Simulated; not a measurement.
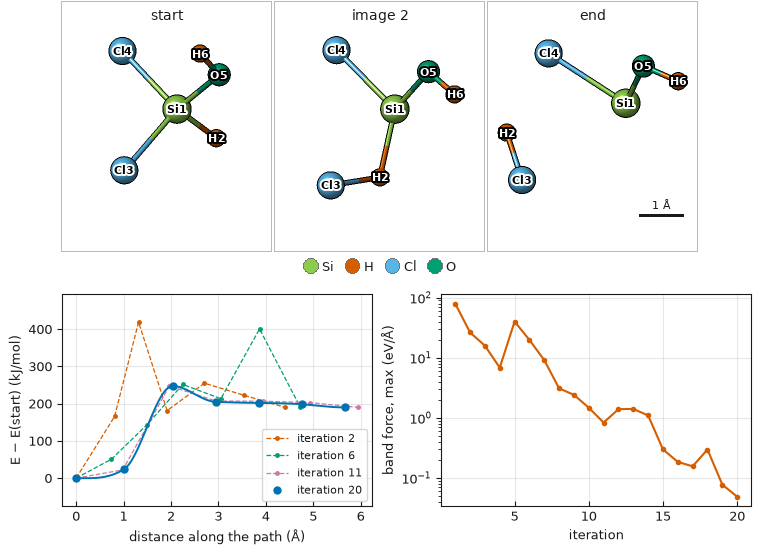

A search for the minimum-energy path of SiH2OCl2 by the nudged elastic band. Images are numbered from 0 (start) to 6 (end). The plot follows the band through its iterations. A ball-and-stick model, seen from a free direction.

The calculation used RKS BLYP-D4/def2-SVP. Set-up: 5 movable images; climbing image; force threshold 0.05 eV/Å; iteration limit 60; starting path through a guess of the saddle point.

> Did the band converge, and can the barrier be trusted?

The result is final at these settings. The band converged in 20 iterations. The largest component of the band force went from 80 to 0.049 eV/Å. The climbing image converged on the top of the path. Its vibrational analysis gives one imaginary mode (769i cm⁻¹), as a transition state must have. The first iteration put the highest image at 1272.3 kJ/mol. The highest point, image 2, lies 247.5 kJ/mol above the start and 57.5 kJ/mol above the end; the end is at +190.0 kJ/mol relative to the start.

Wall-clock times: BLYP-D4/def2-SVP vibrational analysis, 37 s; BLYP-D4/def2-SVP path search (6 atoms), 2.9 min. They ran on one thread of Arm Neoverse V2. This isn't a like-for-like benchmark. The hosts were shared with other jobs. The program was a development build.
